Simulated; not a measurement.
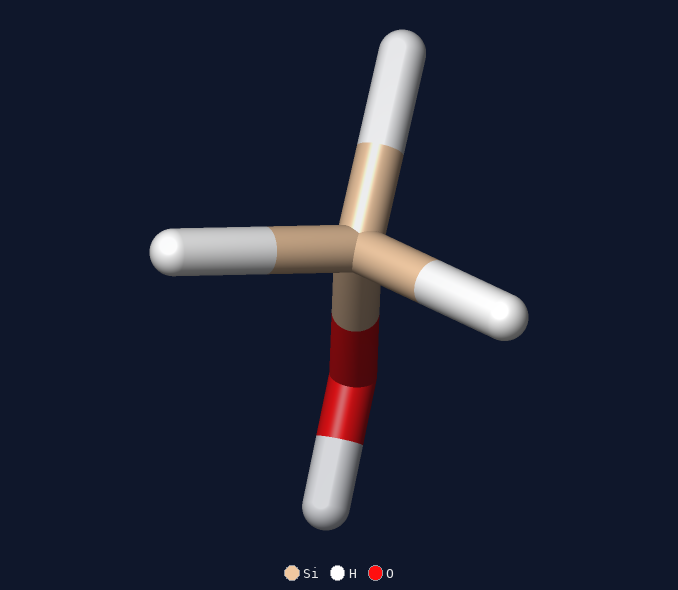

The picture shows a molecular structure as a stick model.

The geometry was computed by an optimisation with PBE0-D4/def2-TZVP.

Description:

It has 6 atoms: 4 hydrogen, 1 oxygen and 1 silicon (H4OSi). This geometry has Cs symmetry. Coordination: 1 Si tetrahedral; 1 O bent.

Timing: the PBE0-D4/def2-TZVP relaxation behind this (6 atoms in its input) took 2.9 s on 4 threads (processor not recorded). The program was a development build.
